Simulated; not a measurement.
SiAsNH₆: several calculations on one system

### Relaxation

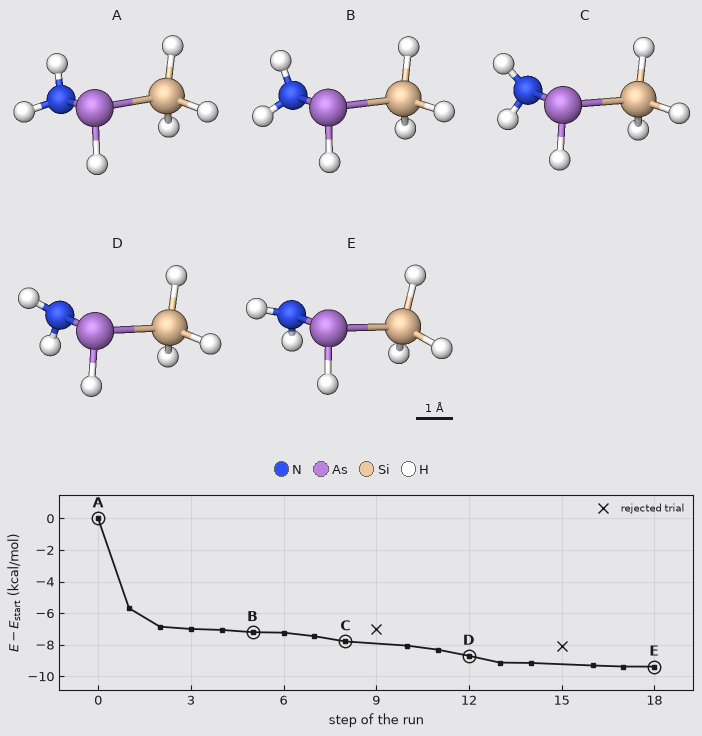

Frames of a relaxation of SiAsNH₆, marked on the history of the run. A ball-and-stick model, seen at a tilt.

The run was meant to prepare an end point of a later path (inversion) calculation, from a guessed geometry; whether the relaxed structure still is that end point isn't judged here.

These are results of RKS B3LYP-D4/def2-SVP, not measurements. Set-up: no spin polarisation; force threshold 0.015 eV/Å; at most 40 steps.

Question: Describe the path.

Answer: Over 16 accepted moves (18 points after the start) the energy falls by 9.38 kcal/mol. Largest force component: 2.9 eV/Å at the start, 0.015 eV/Å at the end. The line search rejected the trial steps at points 9, 15 of the run, counted from 0. An H atom moves most after the best rigid fit: 1.21 Å. Largest moves by element: H 1.21 Å, N 0.39 Å, As 0.23 Å, Si 0.10 Å. Among the contacts that change: H–N 1.098 → 1.020 Å, As–Si 2.312 → 2.387 Å, H–Si 1.429 → 1.490 Å, H–Si 1.531 → 1.494 Å. Among the angles between lasting bonds that change: N–As–H 92.9° → 101.9°, As–N–H 107.6° → 114.4°, H–N–H 102.9° → 108.1°. Among other motions, groups turn about As–N by about 95°. The run took 90 s on 1 thread of Arm Neoverse V2 (shared host), peak memory 0.21 GiB. From step 0 to 5: an H atom moves most (0.35 Å), energy −7.20 kcal/mol. From step 5 to 8: an H atom moves most (0.41 Å), energy −0.59 kcal/mol. From step 8 to 12: an H atom moves most (0.34 Å), energy −0.91 kcal/mol. From step 12 to 18: an H atom moves most (0.31 Å), energy −0.68 kcal/mol.

```csv
step,"E − E(0), kcal/mol","largest force component, eV/Å",note
0,0.00,2.9121,
1,-5.68,0.9441,
2,-6.85,0.2889,
3,-7.00,0.1441,
4,-7.06,0.0663,
5,-7.20,0.0806,
6,-7.23,0.3531,
7,-7.46,0.0538,
8,-7.79,0.1661,
9,-6.98,1.3158,rejected
10,-8.05,0.2117,
11,-8.31,0.3700,
12,-8.70,0.2241,
13,-9.13,0.1829,
14,-9.15,0.4039,
15,-8.10,0.9516,rejected
16,-9.31,0.1139,
17,-9.38,0.0474,
18,-9.38,0.0146,
```

### Relaxation

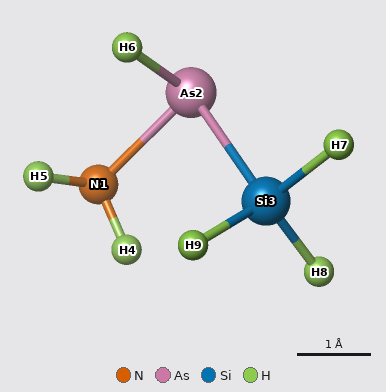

SiAsNH$_{6}$, before the relaxation. A ball-and-stick model, seen at a tilt.

The run was meant to prepare an end point of a later path (inversion) calculation, from a guessed geometry; whether the relaxed structure still is that end point isn't judged here.

The calculation used RKS B3LYP-D4/def2-SVP.

Input file:
```yaml
crystal:
  periodic: [false, false, false]
  atoms:
    - { symbol: "N", position_ang: [-1.0763, 0.8957, -0.7905] }
    - { symbol: As, position_ang: [0.7529, 0.6599, -0.7804] }
    - { symbol: Si, position_ang: [0.5348, -1.0872, 0.7178] }
    - { symbol: H, position_ang: [-1.48455, 0.03646, -0.45929] }
    - { symbol: H, position_ang: [-1.32336, 1.60794, 0.00835] }
    - { symbol: H, position_ang: [0.9637, 1.7232, 0.3641] }
    - { symbol: H, position_ang: [1.922, -1.4107, 1.2782] }
    - { symbol: H, position_ang: [0.0523, -2.2493, 0.0406] }
    - { symbol: H, position_ang: [-0.324, -0.6761, 1.871] }
basis:
  gaussian: { orbitals: def2-SVP }
hamiltonian:
  xc: b3lyp
  dispersion: d4
relax:
  f_tol: 0.015
  max_steps: 40
```

Command:
```bash
dft run input.yaml --threads 1 --pin off --max-ram 2048MiB --backend cpu --events-out ev --progress --plain --runs-dir out
```

Question: Where does the relaxation end?

Answer: The atom that moves furthest after the best rigid fit is H4 (1.11 Å). By element the largest moves are H 1.11 Å, N 0.29 Å, Si 0.21 Å, As 0.09 Å. Near-neighbour distances that change, for instance: As2–Si3 2.312 → 2.402 Å, N1–H5 1.098 → 1.020 Å, Si3–H8 1.429 → 1.494 Å, As2–H6 1.576 → 1.531 Å. Among the angles between lasting bonds that change: N1–As2–Si3 90.4° → 99.2°, As2–N1–H5 107.6° → 114.9°, H8–Si3–H9 113.3° → 107.8°. Among other motions, groups turn about N1–As2 by about 65°. The energy falls by 59.1 kJ/mol in 10 accepted moves (11 points after the start). The largest force component goes from 2.4 to 0.0071 eV/Å. The line search rejected the trial step at point 6 of the run, counted from 0. Cost: 59 s on 1 thread of Arm Neoverse V2, on a shared host, peak memory 0.21 GiB.

The structure at the end:

```xyz
9

N    -1.1440    1.1471   -0.6646
As    0.6649    0.6416   -0.7636
Si    0.6655   -1.1085    0.8814
H    -1.6851    0.6421   -1.3659
H    -1.5830    0.9939    0.2434
H     1.1710    1.6772    0.2448
H     2.0473   -1.4769    1.3143
H     0.0133   -2.3099    0.2793
H    -0.1324   -0.7067    2.0807
```

After the run, drawn alike:

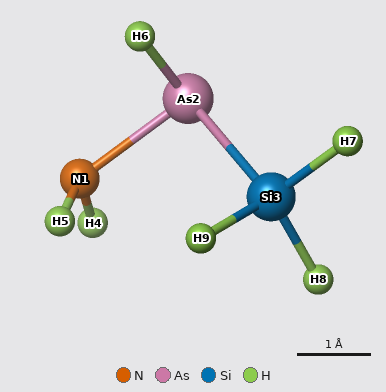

### Path

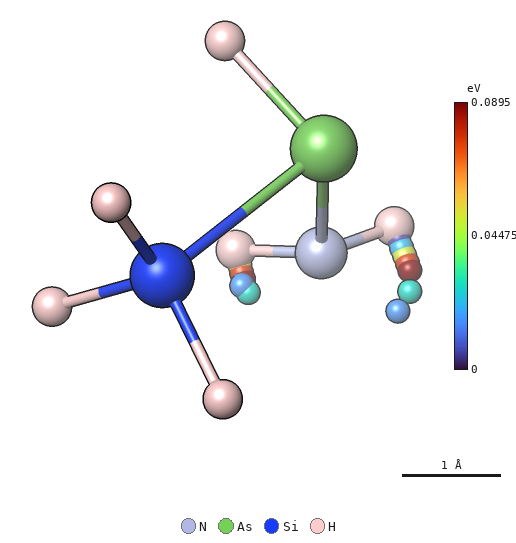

A search for the minimum-energy path of SiAsNH₆ by the nudged elastic band. Images are numbered from 0 (start) to 8 (end). The start is drawn whole; smaller spheres mark the moving atoms (H) in the later images, joined by lines and coloured by the energy of the image relative to the start. The picture is a ball-and-stick view, seen from a free direction.

The calculation used an electronic-structure code, RKS B3LYP-D4/def2-SVP. Set-up: 7 movable images; climbing image; force threshold 0.05 eV/Å; iteration limit 47; starting path through a guess of the saddle point.

Describe the path and its energy.

The motion is an umbrella inversion at the N atom. No bond forms or breaks between the ends. Among the angles between lasting bonds that change up to the highest image: As–N–H 114.4° → 125.1°, As–N–H 110.4° → 119.1°. The highest point, image 6, lies 0.090 eV above the start and 0.073 eV above the end; the end is at +0.017 eV relative to the start. The band converged in 22 iterations. The largest component of the band force went from 58 to 0.026 eV/Å. The climbing image converged on the top of the path. Its vibrational analysis gives one imaginary mode (466i cm⁻¹), as a transition state must have.

The run took 11 min on 1 thread of Arm Neoverse V2, with other jobs on the host, peak memory 0.23 GiB.
